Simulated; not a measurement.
# Mo: one candidate structure, part 2 of 4

Where does Mo go from the start given, dhcp type (P6_3/mmc, No. 194)?

DFT r2SCAN, scalar-relativistic, plane waves, PAW.

### Step 3. A loose first relaxation

The input, input.yaml:

```yaml
crystal:
  lattice:
    - [2.89846476, 0.0, 0.0]
    - [-1.4492323799, 2.5101441141, 0.0]
    - [0.0, 0.0, 9.3481209292]
  atoms:
    - { symbol: Mo, position: [0.0, 0.0, 0.0] }
    - { symbol: Mo, position: [0.0, 0.0, 0.5] }
    - { symbol: Mo, position: [0.3333333333, 0.6666666667, 0.75] }
    - { symbol: Mo, position: [0.6666666667, 0.3333333333, 0.25] }
basis:
  ecutwfc: 500
kpoints:
  mp_grid: { grid: [6, 6, 2] }
hamiltonian:
  xc: r2scan
scf:
  occupations: { method: gaussian, width: 0.1 }
  lower_state_search: "off"
output:
  forces: true
  stress: true
  eigenvalues: true
relax:
  adjacent_minimum: "off"
  f_tol: 0.04
  max_steps: 70
  cell: { stress_tol: 0.4 }
```

Log:

```text
Warning: RAYON_NUM_THREADS=1 ignored (pool sized by the plan → 1); use --threads N
Engine: dft, x86_64-unknown-linux-gnu
Pseudopotentials: kind: paw
Pseudopotential: Mo, paw, valence charge 14, recommended cutoff 500 eV (meta_gga), Mo.paw
Functional definition: r2SCAN
  parameter k0 = 0.174
  parameter k1 = 0.065
  parameter a1 = 4.9479
  exchange = r2scan_x(k0 = k0, k1 = k1, a1 = a1)
  correlation = r2scan_c
Crystal: 4 atoms, lattice volume = 68.013 Å³
Basis set: ecut = 500 eV, 1703 PW (Γ), exchange–correlation on 96×96×288 points (64 copies of the dense FFT grid, shifted against one another)
Bands: 34, of which v1, the nominal top of the filled ones, is band 28 counted from 1 (27 counted from 0)
Symmetry: 24 space group operations
Space group: P63/mmc (ITA 194), of the structure as read, at distance tolerance 4.1e-5 Å
k-points: 14 of 72
Non-local potential: Mo, projectors of the file, l = 0: 3, l = 1: 2, l = 2: 2, l = 3: 1
PAW form: soft (Blöchl's): semilocal exchange-correlation on the pseudo side does not see the compensation charge
PAW frozen core: Mo, regenerated for the run's functional (the file was generated under x = pbe(κ = 0.804, μ = 0.2195149727645171), c = pbe(β = 0.06672455060314922))
PAW one-centre angular grid: Mo, 590 points (default); XC on 160 Gauss nodes
Initial density: superposition of atomic densities (neutral atoms: chi_scale 0, normalization atom), corrected by the library's trained network
Initial wavefunctions: pseudopotential atomic-orbital guess
Functional: x = r2scan, c = r2scan; τ floored in thin density (d = 2e-4 eV/Å³)
SCF iter   1: F=-19868.017430 eV  HF=-19868.063224 eV  |F-HF|=4.58e-2  |Δ(HF+E_count)|=         —  Δρ=1.07e-2  dr2=8.34e-2  dr2_τ=5.02e-2  ethr=1.77e-3  ⟨swp⟩=4.8  Hψ=1698  notcnv=0
preconditioner: auto → Resta (q_TF=auto, 2.641 Å⁻¹)  ε∞=33.4  [insulator: Δε(μ)=0.118 eV  Ē_g=3.876 eV  σ=0.100 eV  W_gap=0.54  n_scr=24 (ndim 8)  ℏωp=22.1 eV  f_vac=0.000  D(μ)=3.29/eV (n_scr^D=38)  ε∞_Penn≈33.4]
SCF iter   2: F=-19868.053337 eV  HF=-19868.073376 eV  |F-HF|=2.00e-2  |Δ(HF+E_count)|=   1.02e-2  Δρ=6.66e-3  dr2=3.15e-2  dr2_τ=5.74e-3  ethr=1.49e-4  ⟨swp⟩=1.1  Hψ=646  notcnv=0
SCF iter   3: F=-19868.068100 eV  HF=-19868.073354 eV  |F-HF|=5.25e-3  |Δ(HF+E_count)|=   2.14e-5  Δρ=4.00e-3  dr2=1.01e-2  dr2_τ=1.19e-3  ethr=5.62e-5  ⟨swp⟩=2.1  Hψ=623  notcnv=0
SCF iter   4: F=-19868.073358 eV  HF=-19868.073634 eV  |F-HF|=2.76e-4  |Δ(HF+E_count)|=   2.79e-4  Δρ=1.29e-3  dr2=1.01e-3  dr2_τ=2.58e-5  ethr=1.81e-5  ⟨swp⟩=1.4  Hψ=533  notcnv=0
SCF iter   5: F=-19868.073727 eV  HF=-19868.073745 eV  |F-HF|=1.81e-5  |Δ(HF+E_count)|=   1.12e-4  Δρ=2.35e-4  dr2=5.05e-5  dr2_τ=1.41e-6  ethr=1.80e-6  ⟨swp⟩=2.1  Hψ=642  notcnv=0
SCF iter   6: F=-19868.073748 eV  HF=-19868.073749 eV  |F-HF|=1.03e-6  |Δ(HF+E_count)|=   3.74e-6  Δρ=3.99e-5  dr2=2.02e-6  dr2_τ=1.31e-7  ethr=9.02e-8  ⟨swp⟩=2.3  Hψ=723  notcnv=0
SCF iter   7: F=-19868.073749 eV  HF=-19868.073749 eV  |F-HF|=8.86e-9  |Δ(HF+E_count)|=   1.34e-7  Δρ=5.93e-6  dr2=2.86e-8  dr2_τ=4.04e-9  ethr=1.79e-10  ⟨swp⟩=4.8  Hψ=1973  notcnv=0
SCF 1 converged in 7 iterations: F = -19868.073749 eV  dr2 = 2.86e-8
relax step   1: F+E_penalty+E_count = -19868.07374906 eV  Δ(F+E_penalty+E_count) = +0.000e0 eV  max|allowed force component| = 5.956e-17 eV/Å  Δτ_max = 0.0000 Å  P = -16.486 GPa  Ω = 68.013 Å³  (7 SCF iters, dr2 threshold 1.00e-7 eV, accepted)
Crystal: 4 atoms, lattice volume = 59.102 Å³
Basis set: ecut = 500 eV, 1461 PW (Γ), exchange–correlation on 96×96×288 points (64 copies of the dense FFT grid, shifted against one another)
Initial density: handed on by an earlier stage of this run
Initial wavefunctions: those handed on with the density
iter 1 solved again at ethr=2.57e-5 eV; its pass at ethr=3.10e-3 eV (dr2=1.44e-2 eV) is discarded
SCF iter   1: F=-19868.102443 eV  HF=-19866.999138 eV  |F-HF|=1.10e0  |Δ(HF+E_count)|=         —  Δρ=5.47e-3  dr2=1.44e-2  dr2_τ=1.34e0  ethr=2.57e-5  ⟨swp⟩=1.0  Hψ=2880  notcnv=0
preconditioner: auto → none  [insulator: Δε(μ)=0.282 eV  Ē_g=4.570 eV  σ=0.100 eV  W_gap=0.92  n_scr=12 (ndim 8)  ℏωp=23.7 eV  f_vac=0.000  D(μ)=0.93/eV (n_scr^D=4)  ε∞_Penn≈27.8]
SCF iter   2: F=-19868.011628 eV  HF=-19868.154058 eV  |F-HF|=1.42e-1  |Δ(HF+E_count)|=    1.15e0  Δρ=9.88e-3  dr2=1.61e-1  dr2_τ=9.26e-3  ethr=2.57e-5  ⟨swp⟩=2.6  Hψ=1044  notcnv=0  recentre
SCF iter   3: F=-19868.139068 eV  HF=-19868.135953 eV  |F-HF|=3.11e-3  |Δ(HF+E_count)|=   1.81e-2  Δρ=5.02e-3  dr2=1.11e-2  dr2_τ=1.17e-3  ethr=2.57e-5  ⟨swp⟩=2.3  Hψ=768  notcnv=0
SCF iter   4: F=-19868.145003 eV  HF=-19868.140852 eV  |F-HF|=4.15e-3  |Δ(HF+E_count)|=   4.90e-3  Δρ=3.52e-3  dr2=2.63e-3  dr2_τ=1.31e-3  ethr=1.98e-5  ⟨swp⟩=1.4  Hψ=603  notcnv=0
SCF iter   5: F=-19868.145383 eV  HF=-19868.144415 eV  |F-HF|=9.68e-4  |Δ(HF+E_count)|=   3.56e-3  Δρ=1.52e-3  dr2=4.00e-4  dr2_τ=2.19e-4  ethr=4.70e-6  ⟨swp⟩=2.2  Hψ=758  notcnv=0
SCF iter   6: F=-19868.145362 eV  HF=-19868.145109 eV  |F-HF|=2.54e-4  |Δ(HF+E_count)|=   6.94e-4  Δρ=7.86e-4  dr2=1.65e-4  dr2_τ=8.72e-5  ethr=7.15e-7  ⟨swp⟩=2.0  Hψ=886  notcnv=0
SCF iter   7: F=-19868.145405 eV  HF=-19868.145338 eV  |F-HF|=6.67e-5  |Δ(HF+E_count)|=   2.29e-4  Δρ=3.91e-4  dr2=3.69e-5  dr2_τ=1.88e-5  ethr=2.95e-7  ⟨swp⟩=2.4  Hψ=729  notcnv=0
SCF iter   8: F=-19868.145414 eV  HF=-19868.145386 eV  |F-HF|=2.80e-5  |Δ(HF+E_count)|=   4.80e-5  Δρ=2.45e-4  dr2=1.39e-5  dr2_τ=7.74e-6  ethr=6.59e-8  ⟨swp⟩=2.3  Hψ=572  notcnv=0
SCF iter   9: F=-19868.145418 eV  HF=-19868.145407 eV  |F-HF|=1.06e-5  |Δ(HF+E_count)|=   2.10e-5  Δρ=1.49e-4  dr2=5.10e-6  dr2_τ=2.81e-6  ethr=2.49e-8  ⟨swp⟩=2.7  Hψ=764  notcnv=0
SCF iter  10: F=-19868.145420 eV  HF=-19868.145419 eV  |F-HF|=9.18e-7  |Δ(HF+E_count)|=   1.16e-5  Δρ=4.40e-5  dr2=4.50e-7  dr2_τ=2.43e-7  ethr=9.10e-9  ⟨swp⟩=2.2  Hψ=773  notcnv=0
SCF iter  11: F=-19868.145420 eV  HF=-19868.145420 eV  |F-HF|=3.67e-10  |Δ(HF+E_count)|=   1.13e-6  Δρ=1.07e-6  dr2=5.63e-10  dr2_τ=1.40e-10  ethr=7.14e-10  ⟨swp⟩=6.6  Hψ=2040  notcnv=0
SCF 2 converged in 11 iterations: F = -19868.145420 eV  dr2 = 5.63e-10
relax step   2: F+E_penalty+E_count = -19868.14542017 eV  Δ(F+E_penalty+E_count) = -7.167e-2 eV  max|allowed force component| = 2.891e-17 eV/Å  Δτ_max = 0.0000 Å  P = +18.427 GPa  Ω = 59.102 Å³  energy of the carried Pulay correction = +4.847e-3 eV  (11 SCF iters, dr2 threshold 4.00e-7 eV, accepted)
Crystal: 4 atoms, lattice volume = 63.494 Å³
Basis set: ecut = 500 eV, 1593 PW (Γ), exchange–correlation on 96×96×288 points (64 copies of the dense FFT grid, shifted against one another)
iter 1 solved again at ethr=1.15e-5 eV; its pass at ethr=3.10e-3 eV (dr2=6.43e-3 eV) is discarded
SCF iter   1: F=-19868.331325 eV  HF=-19867.786987 eV  |F-HF|=5.44e-1  |Δ(HF+E_count)|=         —  Δρ=3.03e-3  dr2=6.67e-3  dr2_τ=3.81e-1  ethr=1.15e-5  ⟨swp⟩=1.6  Hψ=2840  notcnv=0
preconditioner: auto → Resta (q_TF=auto, 2.672 Å⁻¹)  ε∞=31.4  [insulator: Δε(μ)=0.225 eV  Ē_g=4.138 eV  σ=0.100 eV  W_gap=0.87  n_scr=24 (ndim 8)  ℏωp=22.8 eV  f_vac=0.000  D(μ)=1.37/eV (n_scr^D=4)  ε∞_Penn≈31.4]
SCF iter   2: F=-19868.350582 eV  HF=-19868.349897 eV  |F-HF|=6.85e-4  |Δ(HF+E_count)|=   5.63e-1  Δρ=2.85e-3  dr2=2.60e-3  dr2_τ=9.79e-4  ethr=1.15e-5  ⟨swp⟩=2.0  Hψ=1008  notcnv=0
SCF iter   3: F=-19868.351326 eV  HF=-19868.350730 eV  |F-HF|=5.96e-4  |Δ(HF+E_count)|=   8.32e-4  Δρ=1.81e-3  dr2=8.69e-4  dr2_τ=1.92e-4  ethr=4.64e-6  ⟨swp⟩=2.1  Hψ=684  notcnv=0
SCF iter   4: F=-19868.351353 eV  HF=-19868.351487 eV  |F-HF|=1.34e-4  |Δ(HF+E_count)|=   7.57e-4  Δρ=6.66e-4  dr2=3.39e-4  dr2_τ=8.12e-5  ethr=1.55e-6  ⟨swp⟩=3.0  Hψ=966  notcnv=0
SCF iter   5: F=-19868.351552 eV  HF=-19868.351591 eV  |F-HF|=3.89e-5  |Δ(HF+E_count)|=   1.04e-4  Δρ=3.13e-4  dr2=6.47e-5  dr2_τ=4.76e-6  ethr=6.06e-7  ⟨swp⟩=2.0  Hψ=633  notcnv=0
SCF iter   6: F=-19868.351574 eV  HF=-19868.351575 eV  |F-HF|=1.28e-6  |Δ(HF+E_count)|=   1.57e-5  Δρ=6.13e-5  dr2=2.05e-6  dr2_τ=2.79e-7  ethr=1.16e-7  ⟨swp⟩=2.2  Hψ=771  notcnv=0
SCF iter   7: F=-19868.351574 eV  HF=-19868.351574 eV  |F-HF|=5.50e-8  |Δ(HF+E_count)|=   3.30e-7  Δρ=1.44e-5  dr2=1.08e-7  dr2_τ=8.43e-9  ethr=7.14e-10  ⟨swp⟩=3.3  Hψ=1864  notcnv=0
SCF 3 converged in 7 iterations: F = -19868.351574 eV  dr2 = 1.08e-7
relax step   3: F+E_penalty+E_count = -19868.35157443 eV  Δ(F+E_penalty+E_count) = -2.062e-1 eV  max|allowed force component| = 2.891e-17 eV/Å  Δτ_max = 0.0000 Å  P = -1.992 GPa  Ω = 63.494 Å³  energy of the carried Pulay correction = +2.375e-3 eV  (7 SCF iters, dr2 threshold 4.00e-7 eV, accepted)
Crystal: 4 atoms, lattice volume = 62.999 Å³
iter 1 solved again at ethr=2.00e-7 eV; its pass at ethr=3.10e-3 eV (dr2=1.12e-4 eV) is discarded
SCF iter   1: F=-19868.354974 eV  HF=-19868.349035 eV  |F-HF|=5.94e-3  |Δ(HF+E_count)|=         —  Δρ=3.39e-4  dr2=6.82e-5  dr2_τ=4.39e-3  ethr=2.00e-7  ⟨swp⟩=3.5  Hψ=2741  notcnv=0
preconditioner: auto → Resta (q_TF=auto, 2.675 Å⁻¹)  ε∞=30.3  [insulator: Δε(μ)=0.229 eV  Ē_g=4.232 eV  σ=0.100 eV  W_gap=0.88  n_scr=24 (ndim 8)  ℏωp=22.9 eV  f_vac=0.000  D(μ)=1.25/eV (n_scr^D=4)  ε∞_Penn≈30.3]
SCF iter   2: F=-19868.355180 eV  HF=-19868.355163 eV  |F-HF|=1.71e-5  |Δ(HF+E_count)|=   6.13e-3  Δρ=2.97e-4  dr2=2.73e-5  dr2_τ=6.78e-6  ethr=1.22e-7  ⟨swp⟩=2.1  Hψ=877  notcnv=0
SCF iter   3: F=-19868.355186 eV  HF=-19868.355182 eV  |F-HF|=4.14e-6  |Δ(HF+E_count)|=   1.86e-5  Δρ=1.69e-4  dr2=1.02e-5  dr2_τ=1.88e-6  ethr=4.88e-8  ⟨swp⟩=2.3  Hψ=612  notcnv=0
SCF iter   4: F=-19868.355184 eV  HF=-19868.355191 eV  |F-HF|=6.88e-6  |Δ(HF+E_count)|=   8.86e-6  Δρ=8.02e-5  dr2=8.04e-6  dr2_τ=1.26e-6  ethr=1.82e-8  ⟨swp⟩=2.9  Hψ=974  notcnv=0
SCF iter   5: F=-19868.355190 eV  HF=-19868.355190 eV  |F-HF|=2.15e-7  |Δ(HF+E_count)|=   8.35e-7  Δρ=2.62e-5  dr2=4.07e-7  dr2_τ=2.65e-8  ethr=1.44e-8  ⟨swp⟩=1.9  Hψ=549  notcnv=0
SCF iter   6: F=-19868.355190 eV  HF=-19868.355190 eV  |F-HF|=9.06e-10  |Δ(HF+E_count)|=   7.59e-8  Δρ=4.38e-6  dr2=6.19e-9  dr2_τ=1.51e-9  ethr=7.14e-10  ⟨swp⟩=4.7  Hψ=1734  notcnv=0
SCF 4 converged in 6 iterations: F = -19868.355190 eV  dr2 = 6.19e-9
relax step   4: F+E_penalty+E_count = -19868.35518970 eV  Δ(F+E_penalty+E_count) = -3.615e-3 eV  max|allowed force component| = 3.238e-17 eV/Å  Δτ_max = 0.0000 Å  P = -0.028 GPa  Ω = 62.999 Å³  energy of the carried Pulay correction = +2.644e-3 eV  (6 SCF iters, dr2 threshold 4.00e-7 eV, accepted)
Crystal: 4 atoms, lattice volume = 62.992 Å³
iter 1 solved again at ethr=3.87e-8 eV; its pass at ethr=3.10e-3 eV (dr2=2.16e-5 eV) is discarded
SCF iter   1: F=-19868.355327 eV  HF=-19868.355244 eV  |F-HF|=8.29e-5  |Δ(HF+E_count)|=         —  Δρ=2.45e-4  dr2=3.03e-5  dr2_τ=1.18e-4  ethr=3.87e-8  ⟨swp⟩=3.2  Hψ=2486  notcnv=0
preconditioner: auto → Resta (q_TF=auto, 2.675 Å⁻¹)  ε∞=30.4  [insulator: Δε(μ)=0.226 eV  Ē_g=4.229 eV  σ=0.100 eV  W_gap=0.88  n_scr=24 (ndim 8)  ℏωp=22.9 eV  f_vac=0.000  D(μ)=1.26/eV (n_scr^D=4)  ε∞_Penn≈30.4]
SCF iter   2: F=-19868.355343 eV  HF=-19868.355342 eV  |F-HF|=3.98e-7  |Δ(HF+E_count)|=   9.83e-5  Δρ=1.21e-4  dr2=4.89e-6  dr2_τ=4.73e-7  ethr=3.87e-8  ⟨swp⟩=2.0  Hψ=824  notcnv=0
SCF iter   3: F=-19868.355342 eV  HF=-19868.355344 eV  |F-HF|=1.38e-6  |Δ(HF+E_count)|=   1.28e-6  Δρ=5.66e-5  dr2=2.51e-6  dr2_τ=2.59e-7  ethr=8.73e-9  ⟨swp⟩=2.2  Hψ=606  notcnv=0
SCF iter   4: F=-19868.355343 eV  HF=-19868.355344 eV  |F-HF|=1.27e-7  |Δ(HF+E_count)|=   2.29e-8  Δρ=2.52e-5  dr2=4.25e-7  dr2_τ=4.03e-8  ethr=4.48e-9  ⟨swp⟩=1.9  Hψ=547  notcnv=0
SCF iter   5: F=-19868.355344 eV  HF=-19868.355344 eV  |F-HF|=3.79e-9  |Δ(HF+E_count)|=   2.03e-8  Δρ=7.81e-6  dr2=2.05e-8  dr2_τ=1.91e-9  ethr=7.14e-10  ⟨swp⟩=4.4  Hψ=1544  notcnv=0
SCF 5 converged in 5 iterations: F = -19868.355344 eV  dr2 = 2.05e-8
relax step   5: F+E_penalty+E_count = -19868.35534360 eV  Δ(F+E_penalty+E_count) = -1.539e-4 eV  max|allowed force component| = 6.187e-17 eV/Å  Δτ_max = 0.0000 Å  P = +0.024 GPa  Ω = 62.992 Å³  energy of the carried Pulay correction = +2.647e-3 eV  (5 SCF iters, dr2 threshold 4.00e-7 eV, accepted)
Initial wavefunctions: pseudopotential atomic-orbital guess (no wavefunctions were taken with the density)
iter 1 solved again at ethr=2.08e-8 eV; its pass at ethr=3.10e-3 eV (dr2=1.17e-5 eV) is discarded
SCF iter   1: F=-19868.352969 eV  HF=-19868.352963 eV  |F-HF|=5.97e-6  |Δ(HF+E_count)|=         —  Δρ=2.34e-4  dr2=3.74e-6  dr2_τ=4.30e-5  ethr=2.08e-8  ⟨swp⟩=3.9  Hψ=3149  notcnv=0
preconditioner: auto → Resta (q_TF=auto, 2.675 Å⁻¹)  ε∞=30.4  [insulator: Δε(μ)=0.227 eV  Ē_g=4.229 eV  σ=0.100 eV  W_gap=0.88  n_scr=24 (ndim 8)  ℏωp=22.9 eV  f_vac=0.000  D(μ)=1.26/eV (n_scr^D=4)  ε∞_Penn≈30.4]
SCF iter   2: F=-19868.352970 eV  HF=-19868.352969 eV  |F-HF|=1.12e-6  |Δ(HF+E_count)|=   5.38e-6  Δρ=1.24e-4  dr2=1.04e-6  dr2_τ=1.28e-6  ethr=6.67e-9  ⟨swp⟩=2.0  Hψ=869  notcnv=0
SCF iter   3: F=-19868.352970 eV  HF=-19868.352970 eV  |F-HF|=1.02e-8  |Δ(HF+E_count)|=   1.18e-6  Δρ=7.26e-6  dr2=6.75e-9  dr2_τ=6.73e-9  ethr=1.85e-9  ⟨swp⟩=2.0  Hψ=871  notcnv=0
SCF iter   4: F=-19868.352970 eV  HF=-19868.352970 eV  |F-HF|=6.84e-10  |Δ(HF+E_count)|=   1.07e-8  Δρ=2.02e-6  dr2=1.31e-9  dr2_τ=2.56e-10  ethr=4.57e-12  ⟨swp⟩=4.7  Hψ=1815  notcnv=0
SCF 6 converged in 4 iterations: F = -19868.352970 eV  dr2 = 1.31e-9
relax step   6: F+E_penalty+E_count = -19868.35296987 eV  Δ(F+E_penalty+E_count) = +2.374e-3 eV  max|allowed force component| = 3.701e-17 eV/Å  Δτ_max = 0.0000 Å  P = +0.004 GPa  Ω = 62.992 Å³  stress off target by 1.41e-1 GPa  SCF on the basis re-selected at this cell (its energy is not comparable with the rows above)  (4 SCF iters)
basis re-selected at this cell: Δ(F+E_penalty+E_count) = +2.374e-3 eV, ΔP = -0.020 GPa vs the last step (what re-selecting the basis moved, of the pressure what is left beyond the Pulay correction that the steps carried, after the strain that the cell walked since its last selection, with what the two solves' SCF thresholds leave and, on support functions, any second-order correction that the steps lacked; it is no measure of the basis error at this ecutwfc). This SCF's stress stands 1.41e-1 GPa from its target on what of the cell is left free (relax.cell.stress_tol is 4.00e-1 GPa) and its largest allowed force component is 3.70e-17 eV/Å (relax.f_tol is 4.00e-2 eV/Å): within both
SCF converged after 4 iterations
Free energy (F): -19868.352970 eV
Harris-Foulkes:  -19868.352970 eV  (|F-HF|=6.84e-10)
Internal energy: -19868.346679 eV  (E = F + TS)
E sigma→0 (E₀):  -19868.349825 eV
Entropy (-TS):   -0.006290 eV (-1.573 meV/atom)
Fermi energy:    20.496015 eV
--- Per-component energies (eV) ---
  E_band       = -270.659240
  E_kinetic    = 1762.700608
  E_local      = -3161.538993  (includes V_loc(G=0)·N_el)
  E_nonlocal   = 572.685856
  E_hartree    = 1045.842126
  E_xc         = -713.390173
  E_vxc        = -1025.012159  (∫ρ·V_xc dr)
  E_paw        = -12869.882327  (= ΣΔE_a)
  E_vpaw       = -579.607236  (= ΣTr[D̂ρ^β])
  E_aug_tail   = 0.000015  (compensation charges beyond the density's cutoff)
  E_vtau       = 68.430212  (kinetic-family band-sum trace: ∫τ·v_τ [+ j·A + Jᵃ·Aᵃ] dr)
  E_ewald      = -6503.878978
  E_core_change = -0.884815  (= ΣΔE_core)
  E_smearing   = -0.006290  (= −TS)
  E_closure    = 0.000000  (closes the sum)
  Σ components = -19868.352970   (vs F -19868.352970, Δ=0.00e0)
--- Forces (eV/Å), atoms counted from 1 ---
  atom   1  Mo    -0.00000000     0.00000000    -0.00000000
  atom   2  Mo     0.00000000     0.00000000     0.00000000
  atom   3  Mo     0.00000000     0.00000000     0.00000000
  atom   4  Mo    -0.00000000    -0.00000000     0.00000000
  max |Σ_I F_I| component: 1.85e-17 eV/Å
--- Stress (GPa, compression-positive) ---
        0.076611       0.000000       0.000000
       -0.000000       0.076611       0.000000
        0.000000       0.000000      -0.141208
  P = ⅓ Tr σ = 0.0040 GPa (0.040 kbar)
--- Band table (eV; the first three rows and the last of 14) ---
  k-point 0: bands = ["-42.1767", "-42.0558", "-42.0138", "-41.8894", "-16.1577", "-15.4330", "-15.4055", "-14.9233", "-14.9233", "-14.8417", "-14.8417", "-14.7924", "-14.7924", "-14.7091", "-14.7091", "-14.6286", "13.2862", "15.2952", "15.3267", "15.5088", "19.1611", "19.2157", "19.4909", "19.4909", "19.5552", "19.5552", "19.9141", "20.1114", "20.1114", "20.2843", "20.2843", "21.9062", "21.9062", "22.2275"]
  k-point 1: bands = ["-42.1366", "-42.1366", "-41.9313", "-41.9313", "-15.9461", "-15.9461", "-14.8943", "-14.8943", "-14.8943", "-14.8943", "-14.8663", "-14.8663", "-14.7389", "-14.7389", "-14.7389", "-14.7389", "13.9539", "13.9539", "15.6408", "15.6408", "19.4953", "19.4953", "19.6940", "19.6940", "19.6940", "19.6940", "19.9315", "19.9315", "19.9315", "19.9315", "20.7777", "20.7777", "22.3755", "22.3755"]
  k-point 2: bands = ["-42.1199", "-42.0149", "-41.9728", "-41.8652", "-16.0330", "-15.5013", "-15.4966", "-15.1839", "-15.0355", "-15.0094", "-14.9553", "-14.9470", "-14.9047", "-14.8556", "-14.7483", "-14.6805", "14.2765", "16.0518", "16.1303", "16.3433", "18.0530", "18.4584", "18.7269", "18.8146", "19.2334", "20.0695", "20.0802", "20.2631", "20.3190", "20.9074", "20.9951", "21.0873", "21.1902", "21.2873"]
  k-point 13: bands = ["-41.8694", "-41.8694", "-41.8273", "-41.8273", "-15.8234", "-15.8234", "-15.7710", "-15.7710", "-15.5409", "-15.5409", "-15.5124", "-15.5124", "-15.0287", "-15.0287", "-15.0172", "-15.0172", "16.6158", "16.6158", "17.4480", "17.4480", "17.7789", "17.7789", "17.8918", "17.8918", "19.2775", "19.2775", "19.2872", "19.2872", "21.3200", "21.3200", "22.3840", "22.3840", "24.1191", "24.1191"]
--- Relaxed structure (5 steps of the walk, 5 accepted, 1 SCFs on fresh bases) ---
  F+E_penalty+E_count = -19868.35296987 eV   max|allowed force component| = 3.701e-17 eV/Å   (the final SCF, on the basis selected at the relaxed cell)
  cell:  # Å, volume = 62.9920 Å³
    - [2.8306272476276777, -5.638373893577244e-11, 0.0]
    - [-1.415313623765009, 2.451395105118186, 0.0]
    - [0.0, 0.0, 9.077979800729794]
  atoms:
    - { symbol: Mo, position: [7.120988234657384e-35, -1.2198214706977848e-34, -1.073037587231478e-37] }
    - { symbol: Mo, position: [6.795661902254547e-35, -1.0080260965860002e-34, 0.49999999999999994] }
    - { symbol: Mo, position: [0.3333333333333333, 0.6666666666666666, 0.7499999999999999] }
    - { symbol: Mo, position: [0.6666666666666667, 0.3333333333333333, 0.24999999999999997] }
```

Wall time 14 s (1 thread of an x86-64 CPU, shared host); peak memory 0.65 GiB.

Relaxation path:

| step | E - E(step 1) (eV/cell) | largest force component (eV/Å) | pressure (GPa) | volume (Å³) |
| --- | --- | --- | --- | --- |
| 1 | 0.0000 | 0.0000 | -16.49 | 68.01 |
| 2 | -0.0717 | 0.0000 | 18.43 | 59.10 |
| 3 | -0.2778 | 0.0000 | -1.99 | 63.49 |
| 4 | -0.2814 | 0.0000 | -0.03 | 63.00 |
| 5 | -0.2816 | 0.0000 | 0.02 | 62.99 |
| 6 | -0.2792 | 0.0000 | 0.00 | 62.99 |

Step 1 is the start. Step 6 repeats the geometry before it on a plane-wave basis chosen anew for that cell, so its energy need not be comparable with the rows above.

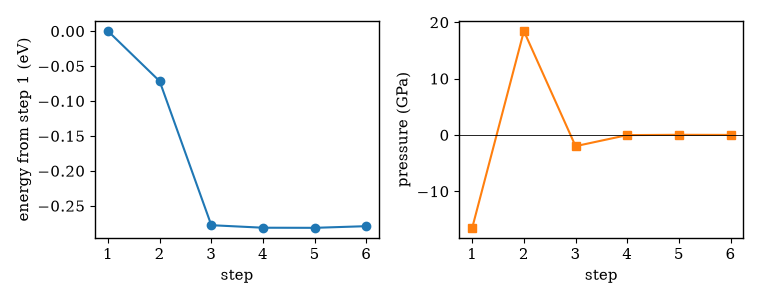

Energy and pressure along the relaxation.

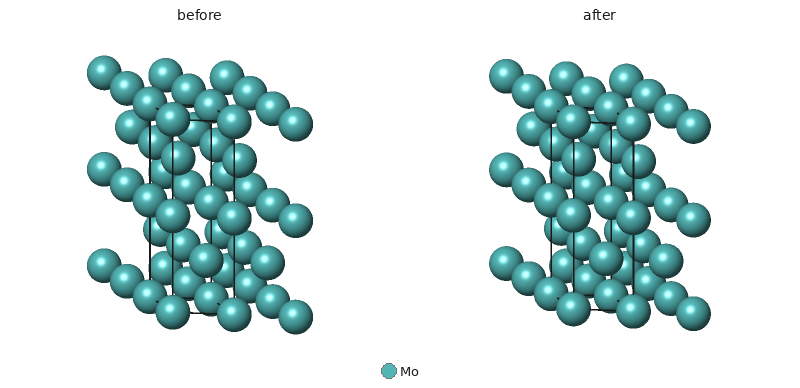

The structure before (left) and after (right) the relaxation, drawn at the same scale.

|  | before | after | change |
| --- | --- | --- | --- |
| a (Å) | 2.898 | 2.831 | -2.3 % |
| b (Å) | 2.898 | 2.831 | -2.3 % |
| c (Å) | 9.348 | 9.078 | -2.9 % |
| volume (Å³/atom) | 17.00 | 15.75 | -7.4 % |
| shortest distance (Å) | 2.874 | 2.797 | -2.7 % |
| space group (0.01 Å) | P6_3/mmc | P6_3/mmc | same |

Forces and stress were held to the start's 24 operations: a distortion of lower symmetry was not tested.

(Part 2 of 4 ends here.)
